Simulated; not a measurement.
# Neighbours in KBr, shell by shell

KBr in the cubic space group F4̄3m, a = 7.311 Å. This is the relaxed structure, by PBEsol.

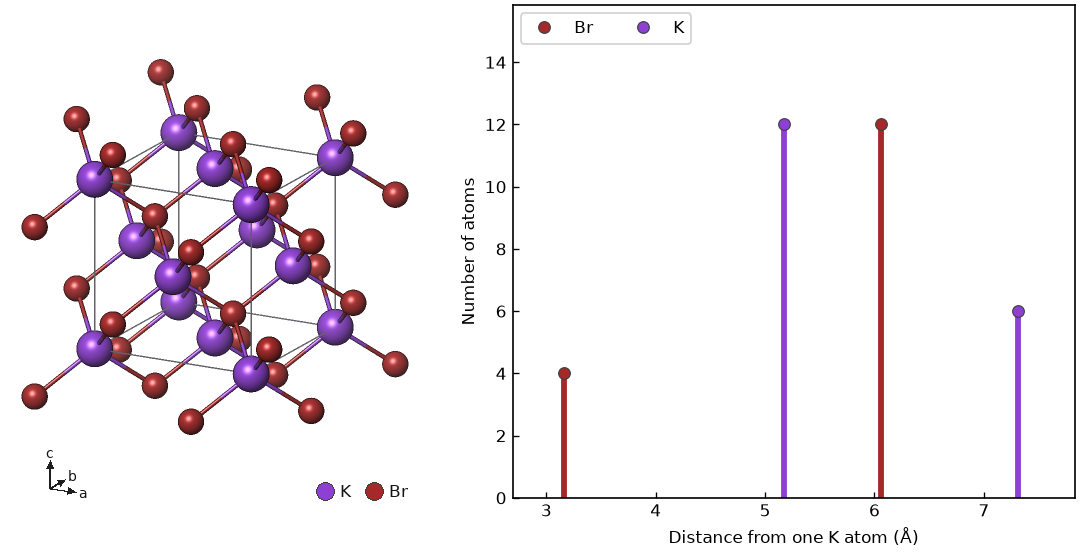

Counting outward from one K, the atoms come in shells: 4 Br at 3.17 Å, 12 K at 5.17 Å, 12 Br at 6.06 Å and 6 K at 7.31 Å. A pair distribution function has its peaks at these distances, each broadened by the atoms' motion. The nearest other K atoms lie 5.17 Å away, 1.63 times as far as the first shell.

```
distance (Å)  element  atoms
       3.166       Br      4
       5.169        K     12
       6.062       Br     12
       7.311        K      6
```

The structure was constructed for the calculation and doesn't come from an experiment.

The run (cell relaxation, PBEsol, KBr, 2 atoms, k-mesh 8×8×8, cutoff 420 eV) took 2.1 s on 4 threads of Intel Xeon Platinum 8259CL at 2.50GHz (Skylake/Cascade Lake), shared host.
